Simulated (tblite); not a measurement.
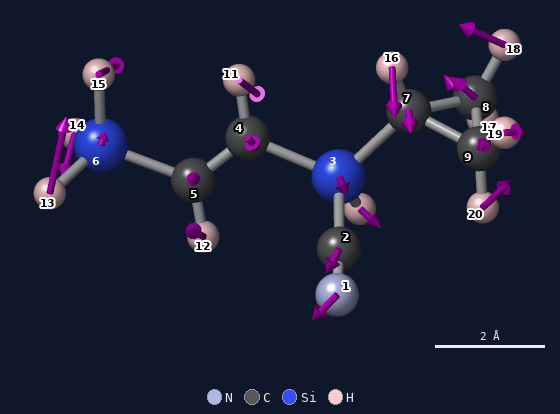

This is a relaxation of C6H11NSi2. The starting structure is drawn; purple arrows show the displacements, at their true length. The two geometries are superimposed by the best rigid fit.

The picture is a ball-and-stick view, seen at a tilt.

Computed with GFN2-xTB geometry optimisation, gas phase (tblite). 

> Atoms of which element are displaced furthest, and by how much?

Hydrogen: up to 1.53 Å, against 0.70 Å for nitrogen.

> Describe the change and its energy.

An H atom moves most after the best rigid fit: 1.53 Å. By element the largest moves are H 1.53 Å, N 0.70 Å, C 0.68 Å, Si 0.39 Å. Near-neighbour distances that change, for instance: C–H 1.138 → 1.080 Å, C–Si 1.834 → 1.883 Å, H–Si 1.492 → 1.464 Å, C–N 1.173 → 1.145 Å. Bond angles that change, for instance: Si–C–C 112.2° → 120.4°, C–C–H 111.4° → 118.5°, Si–C–C 118.6° → 125.3°. Among other motions, torsion angles change about C–Si by about 50°, C–Si by about 45°. The energy falls by 47.9 kJ/mol in 194 geometry steps. Cost: 1.3 s on 1 thread of AMD EPYC 9B45, with other jobs on the host.
